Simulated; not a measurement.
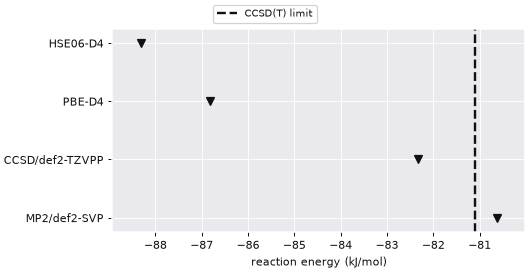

Electronic reaction energy of BBr₂Cl (ClB(Br)Br) + GeF₄ ([F][Ge]([F])([F])[F]) → BBrClF (FB(Cl)Br) + GeBrF₃ ([F][Ge]([F])([F])[Br]) (SMILES in brackets) at several levels (functionals in def2-TZVPP unless a basis is named), isolated molecules at PBE0-D4 triple-zeta geometries, minima by their frequencies, no zero-point or thermal terms. The line is frozen-core CCSD(T) at the basis limit (MP2 extrapolated from triple and quadruple zeta, plus CCSD(T) less MP2 in a smaller set). The distance of CCSD/def2-TZVPP and MP2/def2-SVP to the limit includes basis error.

Question: What do zero-point energy and temperature add?

Answer: Zero-point change 1.6 kJ/mol; at 298.15 K and 1 bar the CCSD(T) limit plus thermal terms gives an enthalpy of reaction of −79.4 and a free energy of −84.8 kJ/mol (harmonic PBE0-D4 modes, ideal gas).

Question: Give the values.

Answer:
| level | kJ/mol | less CCSD(T) limit |
| --- | --- | --- |
| HSE06-D4 | −88.3 | −7.2 |
| PBE-D4 | −86.8 | −5.7 |
| CCSD/def2-TZVPP | −82.3 | −1.2 |
| MP2/def2-SVP | −80.6 | 0.5 |
| CCSD(T) limit | −81.1 | 0.0 |

Known limits of this run: no scalar relativity up to krypton; outer-core shells are correlated without core-valence functions, which makes the correlated values less sure.
